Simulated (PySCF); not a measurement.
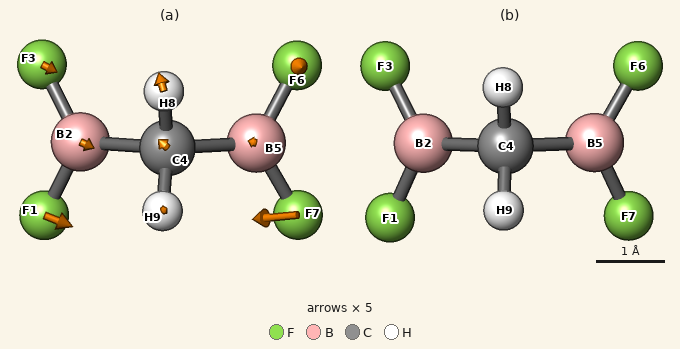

The structure of CH2B2F4 before (left) and after (right) a relaxation, at one scale. The orange arrows give the displacements, 5 times their true length.

A ball-and-stick model, seen face on.

The start comes from GFN2-xTB. Its atoms were then displaced at random by about 0.01 Å.

Method: PBE0-D3(BJ)/def2-SVP geometry optimisation, gas phase (PySCF). 

> Summarise the run.

After 11 geometry steps the energy has fallen by 6.08 kJ/mol. The largest move after the best rigid fit is that of F7, 0.17 Å. By element the largest moves are F 0.17 Å, H 0.06 Å, B 0.05 Å, C 0.04 Å. Among the contacts that change: B2–C4 1.613 → 1.559 Å, B5–F7 1.312 → 1.320 Å, C4–H8 1.091 → 1.099 Å, C4–B5 1.554 → 1.560 Å. Bond angles that change, for instance: B5–C4–H9 111.7° → 108.8°, H8–C4–H9 108.7° → 111.6°, F6–B5–F7 114.5° → 116.6°. Cost: 34 s on 1 thread of Arm Neoverse V2, on a shared host.
